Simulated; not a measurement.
# Bond angles in 82SiO₂–11Al₂O₃–4ZnO–4MgO (mol %) glass

An 82SiO₂–11Al₂O₃–4ZnO–4MgO (mol %) glass at 2.56 g/cm³. The cell comes from a melt at 4000 K, run with the pair potential of Pedone and co-workers (2006) and cooled to 300 K at 6 K/ps. After that cell and atoms were relaxed with PBEsol.

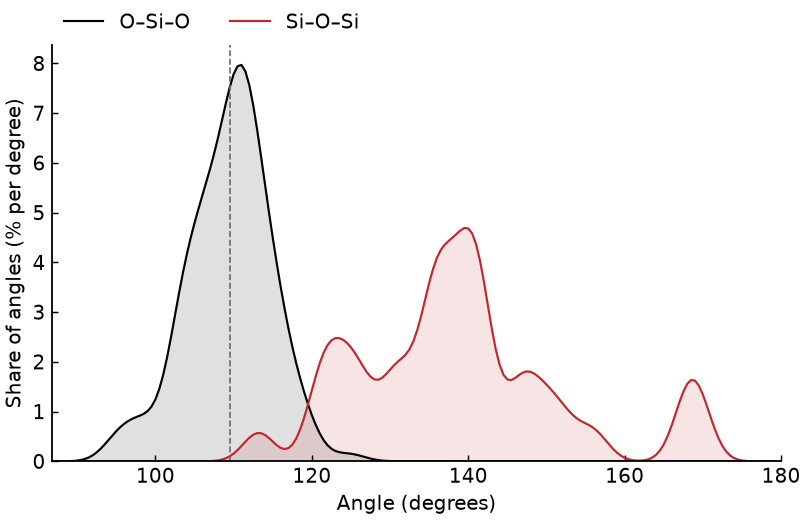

The O–Si–O angles average 109.4° with a standard deviation of 5.2°; every Si atom has four neighbours, and a regular tetrahedron has 109.5° (dashed). The Si–O–Si angles average 138.7° with a standard deviation of 13.2°. The order is thus within the units; the joints between them vary far more. The curves are smoothed by 2°.

Values given without a source come from calculations.

The run (cell relaxation, PBEsol, MgAl6ZnSi23O57, 88 atoms, k-mesh 1×1×1, cutoff 420 eV) took 3.4 min on 4 threads of Arm Neoverse V1, shared host.
